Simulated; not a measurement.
Single-point calculation, with input and output: Mo₂N

Mo₂N (slab, 6 atoms in the cell), computed with DFT PBE+D3(BJ), scalar-relativistic, plane waves, PAW, PAW set soft_1, no spin polarisation.

Figures and captions count atoms from 1; the log counts them from 0 in places.

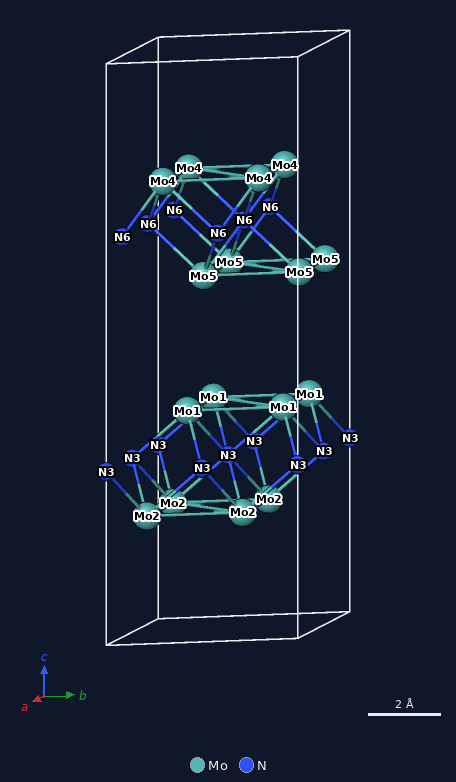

Fig. 1: The input geometry (ball-and-stick view of the 2 × 2 repeat of the cell, with the vacuum cut short, seen slightly off an axis; atoms are numbered from 1 in the order of the input).

**Results in brief**

```tsv
quantity	value
outcome	converged
electrons treated	66
free energy	−20590.7591 eV
work function, top face	5.15 eV
work function, bottom face	5.15 eV
Fermi energy	7.094 eV
gap on the k-point mesh	none (metallic)
work function (upper face)	5.15 eV
largest force (length of the vector)	0.886 eV/Å
hardware	1 thread of Arm Neoverse V1, 24 GiB of memory available, shared host
wall time	98 s
peak memory	0.55 GiB
```

**Remarks**

The program warns: the exchange-correlation potential is rough where the density is thin.

**The input**
```yaml
crystal:
  lattice:
    - [2.7716718394, 0.0, 0.0]
    - [-1.3858359197, 2.4003382239, 0.0]
    - [0.0, 0.0, 23.141746804]
  atoms:
    - { symbol: Mo, position: [0.3333333333, 0.6666666667, 0.3163492136] }
    - { symbol: Mo, position: [0.6666666667, 0.3333333333, 0.1944537739] }
    - { symbol: "N", position: [0.0, 0.0, 0.2554014937] }
    - { symbol: Mo, position: [0.6666666667, 0.5, 0.6024500623] }
    - { symbol: Mo, position: [0.3333333333, 0.8333333333, 0.4805546226] }
    - { symbol: "N", position: [1.0, 1.1666666667, 0.5415023425] }
basis:
  ecutwfc: 420
kpoints:
  mp_grid: { grid: [12, 12, 1] }
hamiltonian:
  xc: pbe
  pseudopotentials: { kind: paw, paw: { folder: soft_1 } }
  dispersion: d3bj
scf:
  occupations: { method: gaussian, width: 0.1 }
output:
  forces: true
  eigenvalues: true
  write_density: true
  write_potential: true
  elf: true
  volumetric_format: npy
efield:
  axis: 3
  dipole_correction: true
  ramp_width: 0.04
```

Launched with:
```bash
dft run input.yaml --threads 1 --pin off --max-ram 3072MiB --backend cpu --events-out ev --progress --plain --runs-dir out
```

**Log**
```
Engine: dft, aarch64-unknown-linux-gnu
Pseudopotentials: kind: paw
Pseudopotential: Mo, paw, valence charge 14, recommended cutoff 420 eV (normal), [file]
Pseudopotential: N, paw, valence charge 5, recommended cutoff 420 eV (normal), [file]
Functional definition: PBE
  parameter kappa = 0.804
  parameter beta = 0.06672455060314922
  exchange = pbe_x(kappa = kappa, mu = beta*pi^2/3)
  correlation = pbe_c(beta = beta)
Crystal: 6 atoms, lattice volume = 153.961 Å³
Basis set: ecut = 420 eV, 3017 PW (Γ), exchange–correlation on 40×40×320 points (8 copies of the dense FFT grid, shifted against one another)
Bands: 40, of which v1, the nominal top of the filled ones, is band 33 counted from 1 (32 counted from 0)
Symmetry: 1 space group operations
k-points: 74 of 144 (time reversal used)
Non-local potential: Mo, projectors of the file, l = 0: 3, l = 1: 2, l = 2: 2, l = 3: 1
Non-local potential: N, projectors of the file, l = 0: 2, l = 1: 2, l = 2: 1
PAW form: soft (Blöchl's): semilocal exchange-correlation on the pseudo side does not see the compensation charge
PAW one-centre angular grid: Mo, 590 points (default); XC on 64 Gauss nodes
PAW one-centre angular grid: N, 110 points (default); XC on 64 Gauss nodes
Initial density: superposition of atomic densities (neutral atoms: chi_scale 0, normalization atom)
Initial wavefunctions: pseudopotential atomic-orbital guess
Functional: x = pbe(κ = 0.804, μ = 0.2195149727645171), c = pbe(β = 0.06672455060314922)
SCF iter   1: F=—  HF=-20598.081247 eV  |F-HF|=—  |Δ(HF+E_count)|=         —  Δρ=1.22e-1  dr2=3.11e1  ethr=3.10e-3  p=-0.000 e·Å  D=-2.12e-6 V/Å  ΔV_dip=0.00 eV  dr2_dipole=6.21e-8  V_vac-E_F(+/−)=5.82/5.82 eV  ⟨swp⟩=7.9  Hψ=14677  notcnv=0
efield: sawtooth ramp at fractional position 0.8785 (placed from the atoms, in the widest stretch of the axis that holds none; the zero of the levels goes with the place), width 0.0400; the density the first Hamiltonian is built on has a dipole p = -0.000 e·Å; the dipole correction subtracts the counter field D = -2.12e-6 V/Å, which shifts the + side's vacuum level by +0.00 eV against the − side's; the planar-averaged density in the ramp window peaks in size at 2.9e-6 e/Å³
preconditioner: auto → LDOS  [metal: Δε(μ)=0.008 eV  Ē_g=7.848 eV  σ=0.100 eV  W_gap=0.05  n_scr=16 (ndim 8)  ℏωp=17.4 eV  f_vac=0.420  D(μ)=4.39/eV (n_scr^D=16)  β→1.0]
SCF iter   2: F=—  HF=-20592.654154 eV  |F-HF|=—  |Δ(HF+E_count)|=    5.43e0  Δρ=7.98e-2  dr2=1.96e1  ethr=3.10e-3  p=-0.002 e·Å  D=-2.07e-3 V/Å  ΔV_dip=0.05 eV  dr2_dipole=2.45e-5  V_vac-E_F(+/−)=5.91/5.86 eV  ⟨swp⟩=4.0  Hψ=8237  notcnv=0  defer=159
SCF iter   3: F=—  HF=-20590.827316 eV  |F-HF|=—  |Δ(HF+E_count)|=    1.83e0  Δρ=1.31e-2  dr2=5.73e-1  ethr=3.10e-3  p=-0.001 e·Å  D=-6.94e-4 V/Å  ΔV_dip=0.02 eV  dr2_dipole=1.20e-4  V_vac-E_F(+/−)=5.45/5.43 eV  ⟨swp⟩=3.5  Hψ=6790  notcnv=0  defer=125
SCF iter   4: F=—  HF=-20590.773772 eV  |F-HF|=—  |Δ(HF+E_count)|=   5.35e-2  Δρ=4.99e-3  dr2=1.19e-1  ethr=8.69e-4  p=-0.000 e·Å  D=-1.96e-5 V/Å  ΔV_dip=0.00 eV  dr2_dipole=2.20e-4  V_vac-E_F(+/−)=5.28/5.28 eV  ⟨swp⟩=3.1  Hψ=6572  notcnv=0  defer=125
SCF iter   5: F=—  HF=-20590.760264 eV  |F-HF|=—  |Δ(HF+E_count)|=   1.35e-2  Δρ=1.87e-3  dr2=1.23e-2  ethr=1.80e-4  p=-0.000 e·Å  D=-3.88e-5 V/Å  ΔV_dip=0.00 eV  dr2_dipole=6.16e-5  V_vac-E_F(+/−)=5.23/5.23 eV  ⟨swp⟩=2.4  Hψ=4331  notcnv=0  defer=125
SCF iter   6: F=—  HF=-20590.759125 eV  |F-HF|=—  |Δ(HF+E_count)|=   1.14e-3  Δρ=5.00e-4  dr2=2.33e-3  ethr=1.86e-5  p=0.000 e·Å  D=6.57e-6 V/Å  ΔV_dip=-0.00 eV  dr2_dipole=6.23e-6  V_vac-E_F(+/−)=5.19/5.19 eV  ⟨swp⟩=2.6  Hψ=4873  notcnv=0  defer=125
SCF iter   7: F=—  HF=-20590.759119 eV  |F-HF|=—  |Δ(HF+E_count)|=   5.76e-6  Δρ=1.52e-4  dr2=1.40e-4  ethr=3.53e-6  p=0.000 e·Å  D=1.27e-5 V/Å  ΔV_dip=-0.00 eV  dr2_dipole=3.23e-9  V_vac-E_F(+/−)=5.16/5.16 eV  ⟨swp⟩=1.8  Hψ=3493  notcnv=0  defer=125
SCF iter   8: F=—  HF=-20590.759131 eV  |F-HF|=—  |Δ(HF+E_count)|=   1.17e-5  Δρ=5.07e-5  dr2=8.23e-6  ethr=2.12e-7  p=0.000 e·Å  D=7.64e-6 V/Å  ΔV_dip=-0.00 eV  dr2_dipole=4.55e-8  V_vac-E_F(+/−)=5.16/5.16 eV  ⟨swp⟩=2.3  Hψ=4139  notcnv=0  defer=125
SCF iter   9: F=—  HF=-20590.759132 eV  |F-HF|=—  |Δ(HF+E_count)|=   1.17e-6  Δρ=1.68e-5  dr2=3.31e-6  ethr=1.25e-8  p=0.000 e·Å  D=3.02e-6 V/Å  ΔV_dip=-0.00 eV  dr2_dipole=9.08e-9  V_vac-E_F(+/−)=5.16/5.16 eV  ⟨swp⟩=2.9  Hψ=5240  notcnv=0  defer=125
SCF iter  10: F=—  HF=-20590.759132 eV  |F-HF|=—  |Δ(HF+E_count)|=   2.04e-8  Δρ=5.20e-6  dr2=1.14e-7  ethr=1.52e-10  p=0.000 e·Å  D=3.71e-7 V/Å  ΔV_dip=-0.00 eV  dr2_dipole=1.83e-10  V_vac-E_F(+/−)=5.15/5.15 eV  ⟨swp⟩=20.5  Hψ=29947  notcnv=0
SCF iter  11: F=-20590.759132 eV  HF=-20590.759132 eV  |F-HF|=1.59e-8  |Δ(HF+E_count)|=   2.07e-8  Δρ=1.79e-6  dr2=2.00e-8  ethr=1.52e-10  p=-0.000 e·Å  D=-2.15e-7 V/Å  ΔV_dip=0.00 eV  dr2_dipole=1.75e-10  V_vac-E_F(+/−)=5.15/5.15 eV  ⟨swp⟩=11.4  Hψ=22343  notcnv=0
SCF 1 converged in 11 iterations: F = -20590.759132 eV  dr2 = 2.00e-8
  greatest PAW one-centre occupation: 0.999 electrons in one spin orbital (limit 2), on the Mo atom at site 3 (counted from 0), in its partial waves of l = 0
```

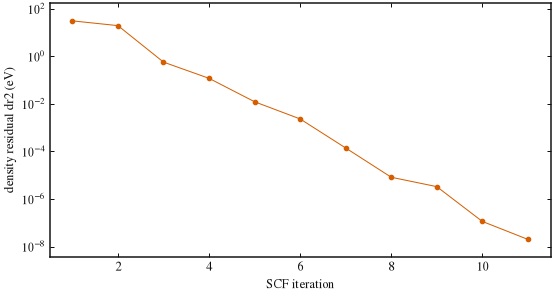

Fig. 2: Convergence of the self-consistent field: density residual dr2 against the SCF iteration. The residual falls at every step.

```
WARN: The output density's exchange-correlation potential varies sharply where the density is thin. Do not read a vacuum level from v_tot or v_xc, or from such a field of the output density. On a cell that repeats whose density bears no net charge and no dipole along the vacuum's axis use v_es (v_loc + v_h of the components); under efield.dipole_correction with no amplitude use v_es + v_field, which holds any external_charges[].barrier, or the levels of the report's work_function block, which leave it out; under a non-zero efield.amplitude the vacuum is tilted and has no level; on a cell that repeats and bears such a dipole with no correction it is tilted too, and efield.dipole_correction with no amplitude gives each side of its ramp a level where efield: is served; in a cell that repeats whose density bears a net charge (total_charge, or a fill off its count) it is curved and has none; of a slab under crystal.periodic whose density bears no net charge use v_es, which has a level on each side, short of where the two are joined; of another it falls or rises all the way out and has none; of a slab beside external_charges read slab_vacuum_level instead, which it has where they leave it neutral. The grid or the basis barely resolves most such structure, and the values can differ between equally converged runs; as a rule a tighter scf.convergence.dr2_threshold does not remove it. Where the density itself ripples (under the LDA too) a higher basis.ecutwfc lessens it. The files hold the spikes' plane waves up to the density's cutoff. Files: v_tot_of_output_density and the like, and their columns of v_z.tsv (output.write_potential); v_xc_of_output_density and the like, and their columns of v_comp_z.tsv (output.write_potential_components). Measured: with its Gaussian average of σ = 0.25 Å subtracted twice, the exchange-correlation potential is over 0.1 eV at 610 of the grid points where the equally averaged density (valence and model cores) is under 1e-3 e/Å³, and 0.471 eV at the most among them, at an averaged density of 2.6e-7 e/Å³. See output.write_potential in the manual, Limitations
SCF converged after 11 iterations
Free energy (F): -20590.759132 eV
Harris-Foulkes:  -20590.759132 eV  (|F-HF|=1.59e-8)
Internal energy: -20590.740609 eV  (E = F + TS)
E sigma→0 (E₀):  -20590.749871 eV
Entropy (-TS):   -0.018523 eV (-3.087 meV/atom)
Fermi energy:    7.094436 eV
Dipole field:    D = -0.000020 V/Å  (p = -0.000017 e·Å, saw-weighted, corrected)
Work function:   Φ+ = 5.1533 eV   Φ− = 5.1529 eV
Levels:          The Fermi level and band energies are counted from a zero that moves with the ramp; work functions are not
--- Per-component energies (eV) ---
  E_band       = -1050.884458
  E_kinetic    = 1944.633344
  E_local      = -54432.173615  (includes V_loc(G=0)·N_el)
  E_nonlocal   = 666.346373
  E_hartree    = 26236.787533
  E_xc         = -819.701964
  E_vxc        = -1024.192984  (∫ρ·V_xc dr)
  E_paw        = -13103.528441  (= ΣΔE_a)
  E_vpaw       = -679.073338  (= ΣTr[D̂ρ^β])
  E_aug_tail   = 0.002016  (compensation charges beyond the density's cutoff)
  E_efield     = 0.000000  (sawtooth field / dipole correction)
  E_vefield    = 0.000000  (∫n·V_field dr)
  E_ewald      = 18919.268985
  E_disp       = -2.374839  (pairwise vdW)
  E_smearing   = -0.018523  (= −TS)
  E_closure    = -0.000000  (closes the sum)
  Σ components = -20590.759132   (vs F -20590.759132, Δ=0.00e0)
--- Forces (eV/Å), atoms counted from 1 ---
  atom   1  Mo     0.06245749    -0.08095847     0.87959566
  atom   2  Mo    -0.00024925    -0.00153373     0.02001659
  atom   3  N     -0.00008339    -0.02511179     0.03516388
  atom   4  Mo    -0.00145320     0.00055090    -0.02001199
  atom   5  Mo    -0.03888400     0.09456854    -0.87959783
  atom   6  N     -0.02178987     0.01248406    -0.03515419
  max |Σ_I F_I| component: 1.21e-5 eV/Å
--- Band table (eV; the first three rows and the last of 74) ---
  k-point 0: bands = ["-54.4691", "-54.4686", "-54.4359", "-54.4357", "-28.9045", "-28.8972", "-28.5775", "-28.5705", "-27.8268", "-27.8264", "-27.8260", "-27.8257", "-27.8025", "-27.8025", "-27.8023", "-27.8023", "-9.8821", "-9.8760", "-0.7619", "-0.7204", "2.5542", "2.5545", "2.5566", "2.5570", "2.8662", "2.9278", "4.4510", "5.9047", "5.9060", "5.9097", "5.9109", "6.1283", "6.1310", "6.4942", "6.5176", "7.5294", "7.5321", "7.5402", "7.5429", "8.1540"]
  k-point 1: bands = ["-54.4561", "-54.4556", "-54.4235", "-54.4233", "-28.8852", "-28.8781", "-28.5672", "-28.5604", "-27.9147", "-27.9142", "-27.8890", "-27.8889", "-27.8473", "-27.8469", "-27.8208", "-27.8207", "-9.8114", "-9.8060", "-0.5756", "-0.5391", "2.1676", "2.2019", "2.5601", "2.5624", "3.0844", "3.1487", "4.5484", "5.3463", "5.3557", "6.1404", "6.1461", "6.1485", "6.1522", "6.5514", "6.5756", "7.2264", "7.3402", "7.4196", "7.4371", "8.2712"]
  k-point 2: bands = ["-54.4202", "-54.4198", "-54.3895", "-54.3894", "-28.8329", "-28.8263", "-28.5400", "-28.5336", "-28.1517", "-28.1510", "-28.1203", "-28.1199", "-27.9031", "-27.9027", "-27.8708", "-27.8707", "-9.6237", "-9.6200", "-0.1495", "-0.1279", "1.3255", "1.3761", "2.5255", "2.5278", "3.5203", "3.6080", "4.6054", "4.8053", "4.8472", "5.7730", "5.8863", "6.4317", "6.6735", "6.8214", "6.8272", "7.0957", "7.3038", "7.4772", "7.5004", "8.4774"]
  k-point 73: bands = ["-54.2700", "-54.2695", "-54.2487", "-54.2486", "-29.0958", "-29.0943", "-29.0300", "-29.0291", "-28.5440", "-28.5380", "-28.4475", "-28.4433", "-28.1232", "-28.1227", "-28.0740", "-28.0738", "-8.9124", "-8.9109", "-1.1573", "-1.1378", "-0.1091", "-0.0961", "1.9606", "1.9656", "2.4431", "2.4682", "4.9682", "5.0788", "6.0547", "6.4620", "7.3155", "7.5176", "7.9369", "8.0839", "8.1419", "8.3825", "9.1398", "9.7552", "10.2544", "10.2896"]
```

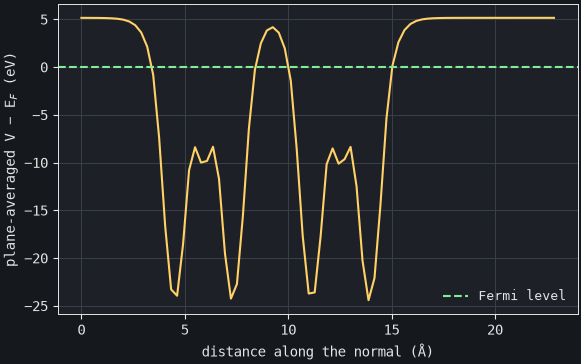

Fig. 3: Plane average of the electrostatic potential energy of an electron across the cell, from the Fermi level. The vacuum level lies 5.15 eV above the Fermi level.

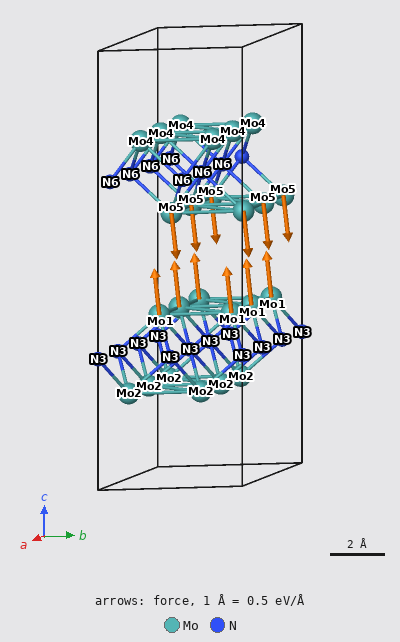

Fig. 4: Forces on the atoms as orange arrows (ball-and-stick view of the 3 × 2 repeat of the cell, with the vacuum cut short, seen slightly off an axis; atoms are numbered from 1 in the order of the input); the smallest are left out. The largest act on Mo1, Mo5 (0.89 eV/Å). The geometry is not a stationary point of this energy.

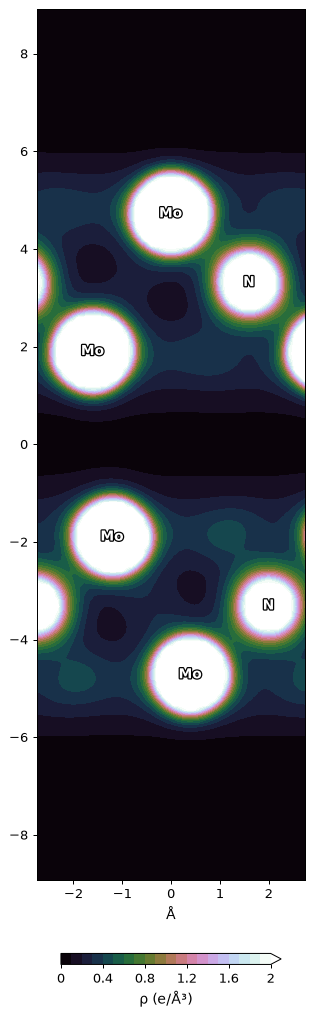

Fig. 5: Valence pseudo-density on the (110) plane of the calculation cell, a cut from vacuum to vacuum. Mo–N (2.13 Å): ρ at the midpoint is about 0.67 e/Å³. The density dies away to nearly zero in the vacuum. The fields are those of the smooth PAW valence density.

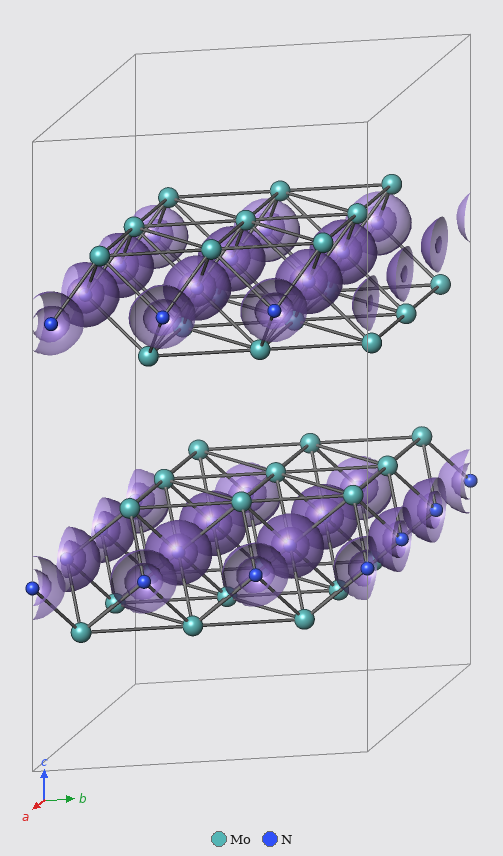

Fig. 6: Isosurface of the electron localisation function at 0.7 (purple), seen slightly off an axis. Only the valence region is drawn (cores and ρ < 0.01 e/Å³ removed). Sticks mark near contacts. Counts are for one cell; the picture repeats the cell along the surface. Along the contacts the grid gives the following. Mo–N (2.13 Å): the ELF peaks at about 0.80 in the valence shell of N, 0.6 Å from its nucleus, and drops to about 0.20 between the two atoms; no shared pair; the contact is polar. Mo–Mo (2.77 Å): the ELF is about 0.30 at the midpoint (no localised pair between them).

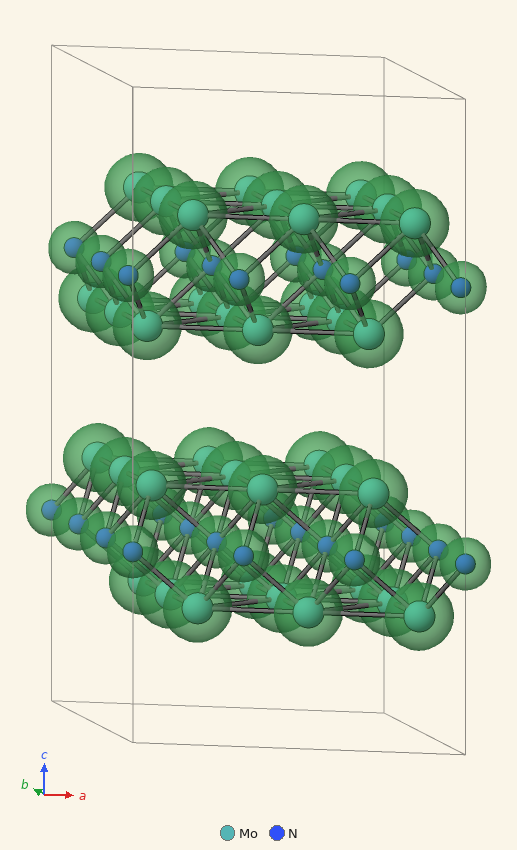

Fig. 7: Isosurface of the valence pseudo-density at 1.5 e/Å³ (green), seen slightly off an axis. Sticks mark near contacts. At this value the density breaks into separate islands; it holds about 60 % of the electrons treated as valence (semicore included). It is pinched off along the Mo–N (2.13 Å) and Mo–Mo (2.77 Å) contacts. On the grid the lowest density along these lines, outside the cores, is 0.66 e/Å³ (Mo–N, 2.13 Å) and 0.37 e/Å³ (Mo–Mo, 2.77 Å).
